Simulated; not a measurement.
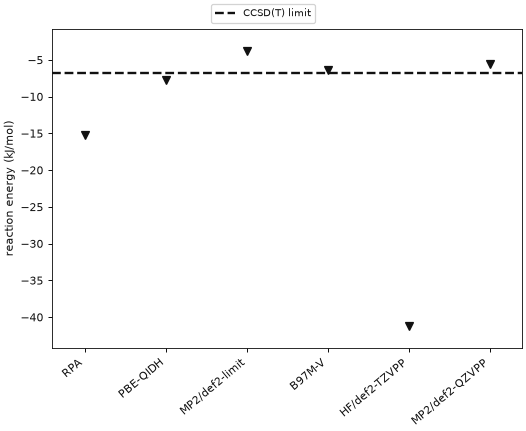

Electronic reaction energy of Si₃H₆S ([SiH3][SiH]1[SiH2]S1) + H₂ ([H][H]) → Si₂H₄S ([SiH2]1[SiH2]S1) + SiH₄ ([SiH4]) (SMILES in brackets) at several levels (functionals in def2-TZVPP unless a basis is named), isolated molecules at PBE0-D4 triple-zeta geometries, minima by their frequencies, no zero-point or thermal terms. The line is frozen-core CCSD(T) at the basis limit (MP2 extrapolated from triple and quadruple zeta, plus CCSD(T) less MP2 in a smaller set). RPA and PBE-QIDH hold a correlation term that converges slowly with the basis, so part of the distance to the limit is basis error. No dispersion term is added to PBE-QIDH. The distance of MP2/def2-QZVPP to the limit includes basis error.

Which level comes closest to the line (CCSD(T) limit), and which misses most?

Closest B97M-V (−6.4 kJ/mol), against −6.8 kJ/mol; farthest HF/def2-TZVPP (−41.2 kJ/mol).

What do zero-point energy and temperature add?

Zero-point change 10.1 kJ/mol; at 298.15 K and 1 bar the CCSD(T) limit plus thermal terms gives an enthalpy of reaction of −2.1 and a free energy of −3.4 kJ/mol (harmonic PBE0-D4 modes, ideal gas).
